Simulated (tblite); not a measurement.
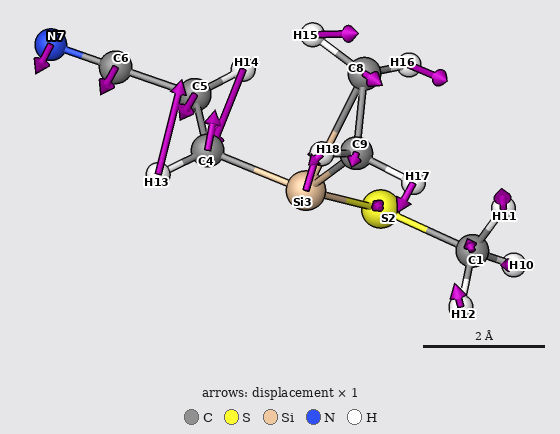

This is a relaxation of C₆H₉NSSi. The starting structure is drawn; purple arrows show the displacements, at their true length. The two geometries are superimposed by the best rigid fit.

The picture is a ball-and-stick view, seen from a free direction.

All numbers below come from GFN2-xTB geometry optimisation, gas phase (tblite 0.8.0). 

Describe the change and its energy.

Answer. After 164 geometry steps the energy has fallen by 160.9 kJ/mol. The largest move after the best rigid fit is that of H13, 1.64 Å. Largest moves by element: H 1.64 Å, Si 0.86 Å, C 0.70 Å, N 0.61 Å, S 0.27 Å. Some distances before and after: Si3–C8 2.303 → 1.888 Å, Si3–C9 1.758 → 1.887 Å, C8–C9 1.468 → 1.540 Å, Si3–C4 1.824 → 1.859 Å. Among the angles between lasting bonds that change: Si3–C9–C8 90.6° → 66.0°, S2–Si3–C8 98.7° → 122.1°, Si3–C8–H16 98.5° → 120.7°. The run took 5.5 s on 1 thread of Intel(R) Xeon(R) Processor @ 2.50GHz, with other jobs on the host.
